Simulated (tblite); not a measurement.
## Geometry relaxation, with input and output: CF$_{2}$

System: CF$_{2}$, multiplicity 3.
Method: GFN2-xTB geometry optimisation, gas phase (tblite 0.8.0).

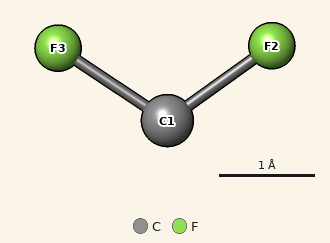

Fig. 1: The input geometry (ball-and-stick view, seen on its broad side; atoms are numbered from 1 in the order of the input). Bond lengths as drawn: C–F 1.36 to 1.39 Å.

### Input
```
{"job": {"kind": "relax", "xc": "GFN2-xTB", "basis": "xTB"}, "charge": 0, "multiplicity": 3}
C     -0.016649     0.511718     0.010807
F     -1.132173    -0.262384     0.001239
F      1.138444    -0.266353    -0.018598
```

The first line tells a small driver script what to run in tblite; the rest is the geometry in Å.

Machine: 1 CPU thread, shared host.

Launched with:
```bash
OMP_NUM_THREADS=1 python <driver script> task.json out
```

### Output
```
step      E/eV     max force
  0    -309.97214    3.063
  1    -310.12769    0.507
  2    -310.13223    0.332
  3    -310.13572    0.293
  4    -310.13867    0.041
  5    -310.13869    0.004
```

### Trajectory as extended XYZ (Å, eV, eV/Å), 6 frames, from step=0 to step=5
```
3
Properties=species:S:1:pos:R:3:forces:R:3 step=0 energy=-309.97214
C    -0.0166    0.5117    0.0108    0.6590  -2.9900  -0.0800
F    -1.1322   -0.2624    0.0012    1.2150   1.2930   0.0220
F     1.1384   -0.2664   -0.0186   -1.8740   1.6970   0.0590
3
Properties=species:S:1:pos:R:3:forces:R:3 step=1 energy=-310.12769
C    -0.0072    0.4690    0.0097    0.2610  -0.4340  -0.0130
F    -1.1148   -0.2439    0.0015   -0.2710   0.1350   0.0060
F     1.1117   -0.2421   -0.0178    0.0100   0.3000   0.0070
3
Properties=species:S:1:pos:R:3:forces:R:3 step=2 energy=-310.13223
C    -0.0029    0.4614    0.0094   -0.1060  -0.1210  -0.0020
F    -1.1188   -0.2415    0.0016   -0.2250   0.0930   0.0040
F     1.1114   -0.2370   -0.0176    0.3310   0.0280  -0.0020
3
Properties=species:S:1:pos:R:3:forces:R:3 step=3 energy=-310.13572
C    -0.0027    0.4549    0.0093   -0.1320  -0.0150   0.0010
F    -1.1247   -0.2383    0.0018   -0.1590   0.0480   0.0030
F     1.1170   -0.2336   -0.0176    0.2910  -0.0330  -0.0030
3
Properties=species:S:1:pos:R:3:forces:R:3 step=4 energy=-310.13867
C    -0.0038    0.4455    0.0090   -0.0290   0.0180   0.0010
F    -1.1355   -0.2333    0.0020   -0.0090   0.0000   0.0000
F     1.1290   -0.2292   -0.0176    0.0370  -0.0170  -0.0010
3
Properties=species:S:1:pos:R:3:forces:R:3 step=5 energy=-310.13869
C    -0.0041    0.4453    0.0090   -0.0030   0.0040   0.0000
F    -1.1360   -0.2331    0.0020   -0.0010  -0.0010   0.0000
F     1.1298   -0.2292   -0.0176    0.0030  -0.0030   0.0000
```

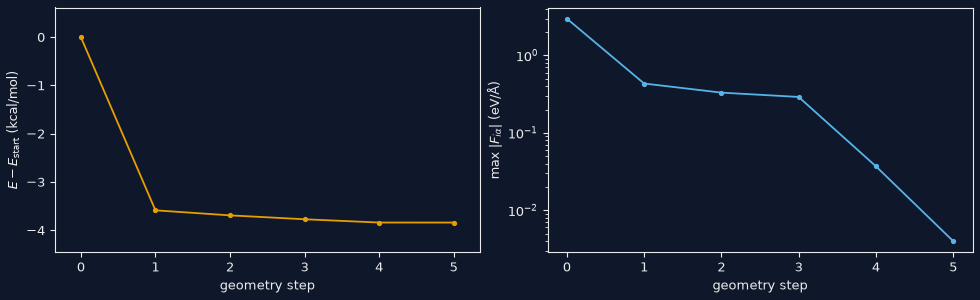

Fig. 2: Progress of the relaxation, step by step (steps are counted from 0).

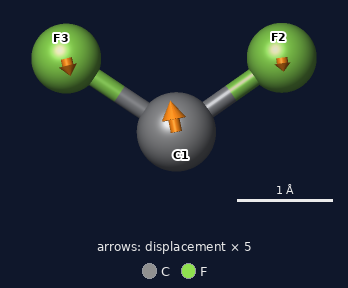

Fig. 3: The starting structure with the displacements as orange arrows, magnified 5 times (ball-and-stick view, seen on its broad side). The two geometries are laid on each other by the best rigid fit. Over 5 geometry steps the energy falls by 3.84 kcal/mol. Largest force component: 3 eV/Å at the start, 0.004 eV/Å at the end. The atom that moves furthest after the best rigid fit is C1 (0.068 Å). Largest moves by element: C 0.068 Å, F 0.038 Å. Among the contacts that change: C1–F3 1.393 → 1.320 Å, C1–F2 1.358 → 1.320 Å. Among the angles that change: F2–C1–F3 111.3° → 118.3°. (Atoms are counted from 1 in the order of the input.)

### Results in brief

| quantity | value |
| --- | --- |
| outcome | converged |
| total energy | −310.1387 eV |
| peak memory | 0.18 GiB |

Run time: the GFN2-xTB geometry optimisation behind this (3 atoms in its input) took 0.05 s on one thread of Arm Neoverse N1. The machine was shared with other jobs, which can slow a run.
